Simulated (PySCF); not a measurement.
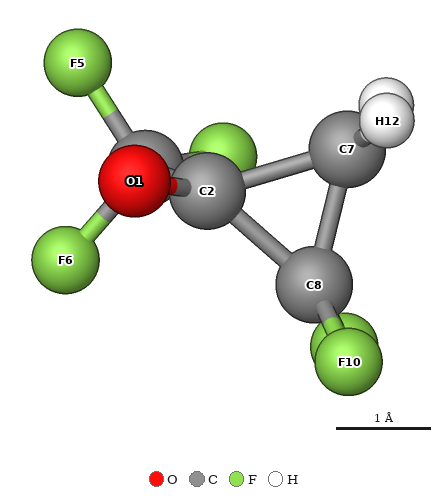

*The input geometry (ball-and-stick view, seen at a tilt; atoms are numbered from 1 in the order of the input).*

Bond lengths as drawn: C–C 1.50 to 1.57 Å, C–F 1.35 to 1.37 Å, C–H 1.08 Å and C–O 1.27 Å.

**Run report: C$_{4}$H$_{2}$F$_{5}$O (charge −1), spin–spin coupling calculation**

The run: spin–spin coupling calculation of C$_{4}$H$_{2}$F$_{5}$O, charge −1. Method and program: HCTH407/def2-SVPD indirect spin-spin coupling, non-relativistic, IEF-PCM acetonitrile (PySCF 2.14.0).

The geometry comes from this level: GFN2-xTB. It belongs to a series of runs on one base structure; here: solvent acetonitrile; HCTH407/def2-SVPD; aux def2-qzvpp-jkfit. Figures and captions count atoms from 1; the log counts them from 0 in places.

### Input file
```
{"job": {"kind": "j", "xc": "HCTH407", "basis": "def2-SVPD", "solvent": "acetonitrile", "scf": {"aux": "def2-qzvpp-jkfit"}}, "charge": -1, "multiplicity": 1}
O      0.286055     0.636691    -1.847879
C      0.114877     0.240694    -0.653216
C      1.419358    -0.075644     0.126975
F      1.300631    -0.273909     1.466908
F      2.313384     0.927742     0.019095
F      2.050391    -1.175665    -0.331007
C     -0.998904     0.757677     0.321643
C     -1.024778    -0.658745    -0.167346
F     -0.879980    -1.667475     0.755210
F     -2.053639    -1.041910    -0.977632
H     -0.782867     0.918259     1.367199
H     -1.743328     1.411600    -0.105978
```

The first line tells a small driver script what to run in PySCF; the rest is the geometry in Å.

Run on 1 CPU thread, shared host.

Launched with:
```bash
OMP_NUM_THREADS=1 python <driver script> task.json out
```

### What the program printed
```
final grid: 124808 points
cycle   1  E = -727.0968279959  dE =  1.523e+00  |g| = 1.448e+00  |ddm| = 5.643e+00
cycle   2  E = -724.4537296123  dE =  2.643e+00  |g| = 3.620e+00  |ddm| = 4.618e+01
cycle   3  E = -727.3894984238  dE = -2.936e+00  |g| = 6.913e-01  |ddm| = 4.509e+01
cycle   4  E = -727.4756581574  dE = -8.616e-02  |g| = 2.396e-01  |ddm| = 1.795e+00
cycle   5  E = -727.4848753264  dE = -9.217e-03  |g| = 6.733e-02  |ddm| = 4.199e-01
cycle   6  E = -727.4858487333  dE = -9.734e-04  |g| = 2.090e-02  |ddm| = 2.844e-01
cycle   7  E = -727.4859436751  dE = -9.494e-05  |g| = 7.278e-03  |ddm| = 7.531e-02
cycle   8  E = -727.4859537593  dE = -1.008e-05  |g| = 2.097e-03  |ddm| = 1.657e-02
cycle   9  E = -727.4859545566  dE = -7.973e-07  |g| = 7.316e-04  |ddm| = 4.435e-03
cycle  10  E = -727.4859546404  dE = -8.376e-08  |g| = 3.035e-04  |ddm| = 1.811e-03
cycle  11  E = -727.4859546574  dE = -1.700e-08  |g| = 6.929e-05  |ddm| = 5.337e-04
cycle  12  E = -727.4859546583  dE = -9.402e-10  |g| = 1.823e-05  |ddm| = 1.680e-04
converged SCF energy = -727.4859546583

Indirect spin-spin couplings (Hz)
  i      j    bonds     total        FC       PSO       DSO        SD
  0 O    3 F    3     -5.947    -4.193    -0.160     0.200    -1.794
  0 O    4 F    3     -1.830    -3.855     2.093    -0.056    -0.012
  0 O    5 F    3      2.372     0.521     1.315    -0.008     0.544
  0 O    8 F    3     -9.311   -10.290     2.087     0.175    -1.283
  0 O    9 F    3     -3.406    -2.903    -1.324    -0.014     0.835
  0 O   10 H    3     -0.327    -0.438    -0.125     0.236         -
  0 O   11 H    3     -2.191    -1.936    -0.240    -0.014         -
  1 C    3 F    2     57.752    59.082    -2.356     0.283     0.742
  1 C    4 F    2     59.127    59.498    -1.472     0.324     0.776
  1 C    5 F    2     59.261    59.534    -1.532     0.329     0.930
  1 C    8 F    2     11.937    12.859    -0.730     0.158    -0.350
  1 C    9 F    2     16.850    17.262    -0.137     0.138    -0.412
  1 C   10 H    2     -6.017    -6.286     0.150     0.119         -
  1 C   11 H    2     -6.134    -6.390     0.126     0.130         -
  2 C    3 F    1   -511.015  -491.020   -27.875     1.618     6.263
  2 C    4 F    1   -452.064  -428.191   -30.822     1.567     5.382
  2 C    5 F    1   -475.233  -452.150   -29.977     1.585     5.310
  2 C    8 F    3      0.653     0.473    -0.009     0.364    -0.174
  2 C    9 F    3     -9.393    -8.879    -0.360    -0.112    -0.043
  2 C   10 H    3      4.774     4.673    -0.318     0.419         -
  2 C   11 H    3      3.320     3.313     0.182    -0.174         -
  3 F    4 F    2    350.668   348.748   -35.648     0.220    37.348
  3 F    5 F    2    323.669   321.195   -34.755     0.254    36.975
  3 F    6 C    3      8.789     9.469    -0.784     0.270    -0.166
  3 F    7 C    3     -3.093    -3.048    -0.269     0.289    -0.066
  3 F    8 F    4     99.465   105.268    -8.789     1.241     1.745
  3 F    9 F    4      7.201     8.865    -0.589    -1.016    -0.059
  3 F   10 H    4      6.565     7.000    -2.570     2.165    -0.031
  3 F   11 H    4      3.371     3.689     0.809    -1.081    -0.046
  4 F    5 F    2    333.870   335.268   -38.487     0.089    37.000
  4 F    6 C    3     -0.392     0.057    -0.363    -0.022    -0.064
  4 F    7 C    3     24.720    25.860    -0.793    -0.189    -0.158
  4 F    8 F    4      5.938     7.578     0.028    -1.096    -0.572
  4 F    9 F    4     19.699    22.305    -4.307    -1.154     2.854
  4 F   10 H    4      3.605     3.440     0.290    -0.002    -0.124
  5 F    6 C    3     20.760    20.189     0.593    -0.267     0.245
  5 F    7 C    3      2.987     2.312     0.224     0.185     0.265
  5 F    8 F    4      3.350     1.922     2.700     0.522    -1.795
  5 F    9 F    4     -1.116    -1.637     0.731    -0.512     0.301
  5 F   10 H    4     -3.253    -2.410     0.490    -1.168    -0.165
  5 F   11 H    4      4.593     4.839     0.981    -1.535     0.309
  6 C    8 F    2     25.275    24.935     0.533     0.029    -0.222
  6 C    9 F    2     16.071    18.360    -1.824    -0.008    -0.457
  6 C   10 H    1    179.268   177.690     0.407     1.172         -
  6 C   11 H    1    178.186   176.578     0.505     1.103         -
  7 C    8 F    1   -605.107  -611.261    -3.748     1.399     8.503
  7 C    9 F    1   -542.971  -543.970    -7.654     1.340     7.312
  7 C   10 H    2     -8.627    -8.765    -0.011     0.149         -
  7 C   11 H    2     -9.036    -9.143    -0.023     0.130         -
  8 F    9 F    2    296.089   206.428    38.087    -0.030    51.604
  8 F   10 H    3     34.613    33.921     0.990     0.545    -0.843
  8 F   11 H    3      1.137     1.433     1.327    -1.576    -0.047
  9 F   10 H    3      2.504     3.157     0.879    -1.553     0.021
  9 F   11 H    3     28.781    28.379     0.845     0.400    -0.843
 10 H   11 H    2    -11.159   -10.765     1.908    -2.302         -
```

### Summary

```json
{"quantity": "outcome", "value": "converged"}
{"quantity": "total energy", "value": "−727.485955 hartree"}
{"quantity": "HOMO", "value": "−4.49 eV"}
{"quantity": "LUMO", "value": "−0.04 eV"}
{"quantity": "wall time", "value": "49 s"}
{"quantity": "peak memory", "value": "1 GiB"}
```

### Remarks

Settings chosen away from the usual ones: solvent acetonitrile; HCTH407/def2-SVPD; aux def2-qzvpp-jkfit.

Hardware: one thread of Arm Neoverse V1. The machine was shared with other jobs.
